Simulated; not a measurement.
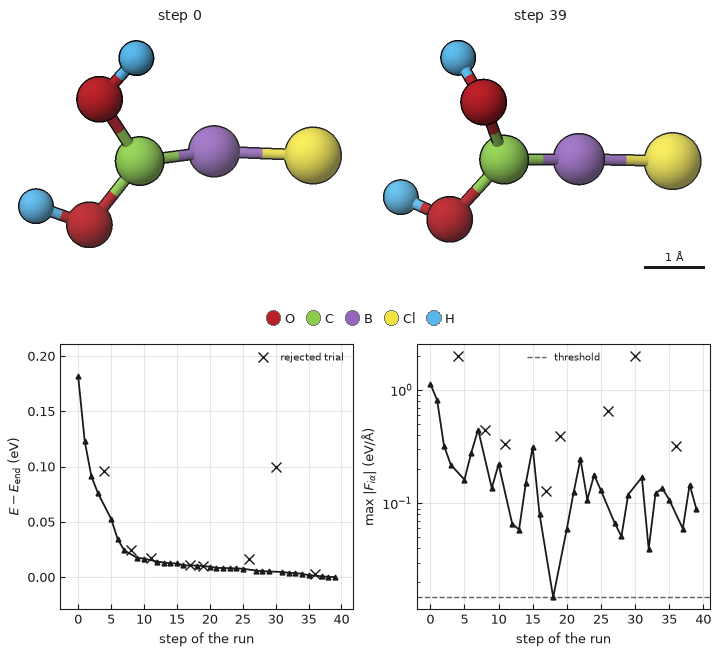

First and last geometry of a relaxation of CH₂BClO₂, with the history of the run. The picture is a ball-and-stick view, seen at a tilt.

The run was meant to prepare an end point of a later path (torsion) calculation, from a guessed geometry; whether the relaxed structure still is that end point isn't judged here.

Theory: RKS BHLYP/6-31G*.

Input
```yaml
crystal:
  periodic: [false, false, false]
  atoms:
    - { symbol: O, position_ang: [-1.39831, -0.26478, 0.6773] }
    - { symbol: C, position_ang: [-0.18728, -0.05639, 0.06966] }
    - { symbol: O, position_ang: [0.76572, -0.93948, 0.579] }
    - { symbol: B, position_ang: [0.13049, 1.101, -0.69506] }
    - { symbol: Cl, position_ang: [0.34968, 1.90602, -2.12558] }
    - { symbol: H, position_ang: [-1.2339, -0.84403, 1.43326] }
    - { symbol: H, position_ang: [1.5736, -0.90234, 0.06141] }
basis:
  gaussian: { orbitals: "6-31G*" }
hamiltonian:
  xc: { name: BHLYP }
relax:
  f_tol: 0.015
  max_steps: 40
output:
  orbitals: {}
```

Command:
```bash
dft run input.yaml --threads 1 --pin off --max-ram 2048MiB --backend cpu --events-out ev --progress --plain --runs-dir out
```

Read the history and describe the run.

Answer. The relaxation stopped without meeting its thresholds, so the last structure isn't shown to be converged. It used up its limit of 40 steps. The energy falls by 0.182 eV in 31 accepted moves (39 points after the start). Largest force component: 1.1 eV/Å at the start, 0.088 eV/Å at the end. The line search rejected the trial steps at points 4, 8, 11, 17, 19, 26, 30, 36 of the run, counted from 0. The forces were under the threshold at step 18 (counted from 0), but the run went on from there. The atom that moves furthest after the best rigid fit is H7 (0.69 Å). Largest moves by element: H 0.69 Å, O 0.59 Å, Cl 0.34 Å, B 0.28 Å, C 0.18 Å. Some distances before and after: B4–Cl5 1.656 → 1.688 Å, C2–B4 1.423 → 1.392 Å, C2–O3 1.396 → 1.376 Å, O1–C2 1.371 → 1.365 Å. Bond angles that change, for instance: C2–B4–Cl5 152.8° → 175.6°, O1–C2–O3 110.2° → 116.3°, C2–O1–H6 106.7° → 109.7°. Among other motions, groups turn about C2–O3 by about 105°, O1–C2 by about 40°. Cost: 5.3 min on 1 thread of Intel(R) Xeon(R) Processor @ 2.50GHz (Skylake/Cascade Lake), with other jobs on the host, peak memory 0.17 GiB.
